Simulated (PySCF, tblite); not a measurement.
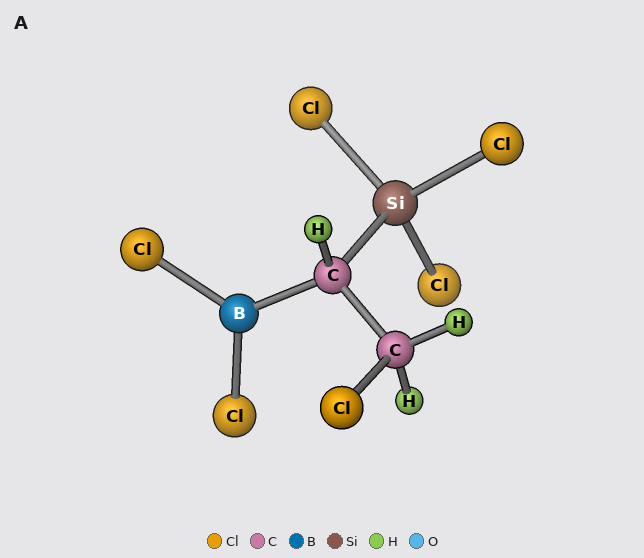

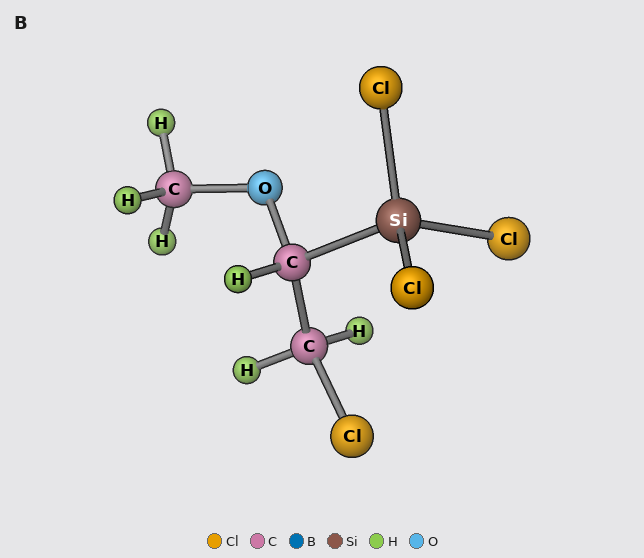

Two related species, optimised with GFN2-xTB; properties computed with PySCF 2.14.0. Both: charge 0, singlet.

Identify both.

A is C2H3BCl6Si (ClC[C@H](B(Cl)Cl)[Si](Cl)(Cl)Cl), B is C3H6Cl4OSi (CO[C@@H](CCl)[Si](Cl)(Cl)Cl).

Compare them. With PBE0/pcSseg-1: dipole moment (D), HOMO–LUMO gap (eV), HOMO energy (Kohn–Sham orbital) (eV), shielding of Si (ppm), Hirshfeld charge of Si (e), IAO charge of Si (e). With GFN2-xTB: mean Si–C length (Å), mean Si–Cl length (Å).

| quantity | A | B |
| --- | --- | --- |
| dipole moment (D) | 1.16 | 3.46 |
| HOMO–LUMO gap (eV) | 6.90 | 8.23 |
| HOMO energy (Kohn–Sham orbital) (eV) | −8.79 | −8.00 |
| shielding of Si (ppm) | 331.3 | 326.6 |
| Hirshfeld charge of Si (e) | 0.37 | 0.35 |
| IAO charge of Si (e) | 1.05 | 1.05 |
| mean Si–C length (Å) | 1.935 | 1.937 |
| mean Si–Cl length (Å) | 2.013 | 2.013 |

Each is one conformer, and GFN2-xTB frequency runs at these geometries show minima.

The geometry is semi-empirical. Around B, Si such bond lengths and angles can be off by a tenth of an ångström or more and by several degrees, and values that hang on the shape move with them.

Wall times with 13 to 15 atoms in the input: PBE0/pcSseg-1 NMR shielding in PySCF (2 runs), 73 s to 1.9 min each. They ran on one thread of Arm Neoverse V1. The times give a sense of scale. The hosts were shared, so the times are rough.
